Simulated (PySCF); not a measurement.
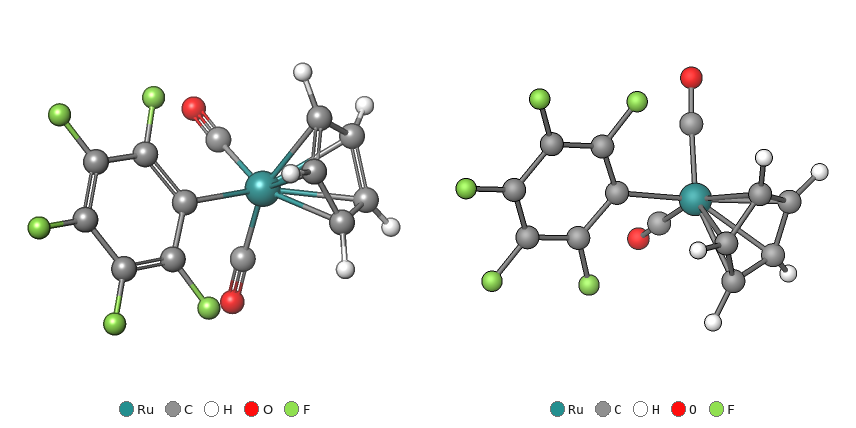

Both panels show the same species.

The species is neutral and a spin singlet. The geometry was computed by an optimisation with PBE0-D3(BJ)/def2-SVP. No frequency run is at hand to confirm it as a minimum.

### Which formula does it have?

C13H5F5O2Ru, 26 atoms: 13 carbon, 5 hydrogen, 5 fluorine, 2 oxygen and 1 ruthenium.

### Count the bonded pairs by element.

11 C–C, 8 C–Ru, 5 C–F, 5 C–H, 2 C–O.

### Name functional groups in it.

Among them: C–F bond.

### What is its SMILES?

[O+]#[C-]->[Ru+]1234(<-[C-]#[O+])([c]5c(F)c(F)c(F)c(F)c5F)<-[cH]5[cH]->1[cH]->2[cH-]->3[cH]->45

Time and hardware: the PBE0-D3(BJ)/def2-SVP geometry optimisation behind this took 54 min (wall time) on 2 threads of Intel Xeon Platinum 8259CL. Shared host.
